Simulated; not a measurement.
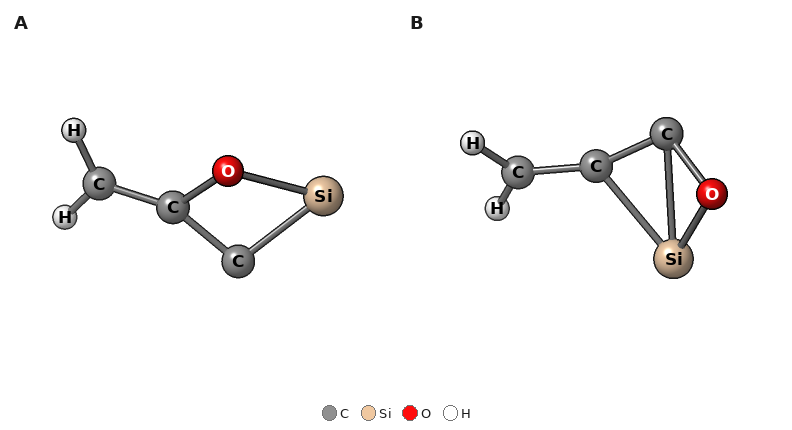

2 stationary structures of one formula. Geometries: PBE0-D4/def2-TZVP. Electronic energies: RHF-CCSD(T) (frozen core)/def2-TZVPP, without zero-point energy. No frequency run is at hand to confirm each as a minimum. Each is one conformer, not always the lowest.

### Which is lowest in energy, and by how much?

B is lowest (C1); A lies 18.0 kcal/mol above it (C1).

Give E(B) − E(A) in kcal/mol at these levels too: r2SCAN-D4/def2-TZVPP; PBE-D4/def2-TZVPP; RHF-CCSD(T) (frozen core)/def2-TZVPP; ωB97M-V/def2-TZVPP; PBE0-D4/def2-TZVP; B3LYP-D4/def2-TZVPP; PBE0-D4/def2-TZVPP.

| level | E(B) − E(A) (kcal/mol) |
| --- | --- |
| r2SCAN-D4/def2-TZVPP | −19.5 |
| PBE-D4/def2-TZVPP | −19.3 |
| RHF-CCSD(T) (frozen core)/def2-TZVPP | −18.0 |
| ωB97M-V/def2-TZVPP | −19.0 |
| PBE0-D4/def2-TZVP | −19.2 |
| B3LYP-D4/def2-TZVPP | −19.5 |
| PBE0-D4/def2-TZVPP | −19.1 |

Time and hardware: 14 timed runs behind this (inputs of 7 atoms) took 2 to 67 s of wall time each (median 4.4 s), on 2 threads of Arm Neoverse V2. The hosts were shared with other jobs. The program was a development build.
